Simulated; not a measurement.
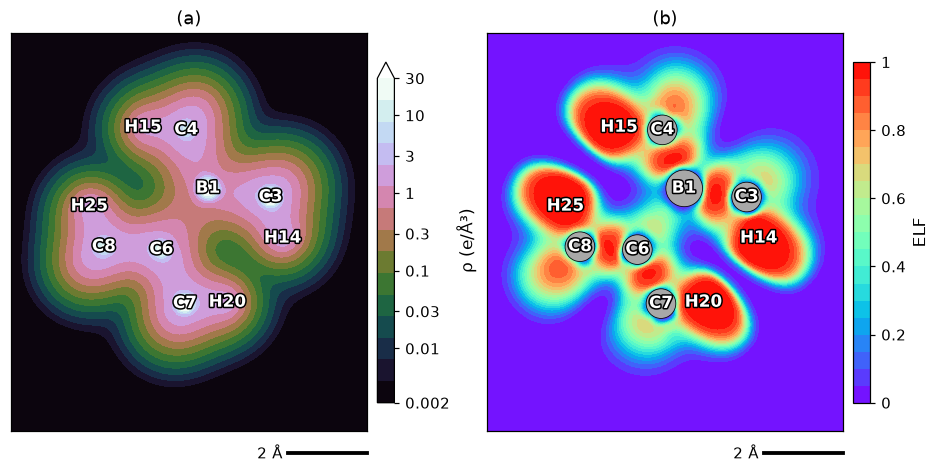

*C6H14B···CH3. (a) electron density; (b) electron localisation function on the plane of atoms B1, C3 and H14. Grey discs cover the atomic cores in the ELF map.*

A transition-state structure; geometry: PBE0-D4/def2-TZVP.

Theory: RKS PBE0-D4/def2-TZVPP.

```yaml
atoms:
  - { symbol: B, position_ang: [0.2217, -0.5336, -0.7905] }
  - { symbol: C, position_ang: [1.3130, 0.0432, 0.6181] }
  - { symbol: C, position_ang: [0.8105, 0.2166, -2.0781] }
  - { symbol: C, position_ang: [0.4649, -2.1122, -0.6584] }
  - { symbol: C, position_ang: [-1.3364, -0.1342, -0.4964] }
  - { symbol: C, position_ang: [-0.6765, 0.5129, 0.6121] }
  - { symbol: C, position_ang: [-0.6003, 2.0123, 0.5462] }
  - { symbol: C, position_ang: [-0.9418, -0.0430, 1.9810] }
  - { symbol: H, position_ang: [2.1456, -0.1186, -0.0685] }
  - { symbol: H, position_ang: [1.4828, 1.0264, 1.0516] }
  - { symbol: H, position_ang: [1.3576, -0.7147, 1.3954] }
  - { symbol: H, position_ang: [0.2630, -0.0993, -2.9725] }
  - { symbol: H, position_ang: [1.8673, -0.0261, -2.2426] }
  - { symbol: H, position_ang: [0.7408, 1.3089, -2.0402] }
  - { symbol: H, position_ang: [0.0697, -2.5450, 0.2670] }
  - { symbol: H, position_ang: [1.5281, -2.3733, -0.7098] }
  - { symbol: H, position_ang: [-0.0389, -2.6245, -1.4852] }
  - { symbol: H, position_ang: [-1.9701, -0.9792, -0.2463] }
  - { symbol: H, position_ang: [-1.7625, 0.5276, -1.2438] }
  - { symbol: H, position_ang: [-0.2259, 2.3524, -0.4188] }
  - { symbol: H, position_ang: [-1.6179, 2.3981, 0.6619] }
  - { symbol: H, position_ang: [0.0177, 2.4376, 1.3391] }
  - { symbol: H, position_ang: [-1.9558, 0.2594, 2.2626] }
  - { symbol: H, position_ang: [-0.2493, 0.3409, 2.7322] }
  - { symbol: H, position_ang: [-0.9076, -1.1327, 1.9839] }
```

> Interpret the plot.

- Atoms in the plane: B, C and H.
- C–B (1.60 Å): the density is about 1.3 e/Å³ at the midpoint; the ELF peaks at about 0.95 between the atoms; a shared electron pair.
- C–H (1.10 Å): ρ at the midpoint is about 1.9 e/Å³; the ELF climbs to about 1 towards the hydrogen, as it does in any bond to H: an ordinary covalent bond to hydrogen.
- C–C (1.50 Å): ρ at the midpoint is about 1.8 e/Å³; the ELF peaks at about 0.95 between the atoms, as expected for a shared electron pair.

The PBE0-D4/def2-TZVPP run behind this (25 atoms in its input) took 5.5 s of wall time on one NVIDIA H100 GPU, with 4 threads of AMD EPYC 7R13. The command was `dft run in.yaml --threads 4 --pin off --events-out ev --progress --plain --max-ram 66560MiB --backend cuda --devices 0, --max-vram 37GiB`. The host and GPU were shared, and the program was a development build.
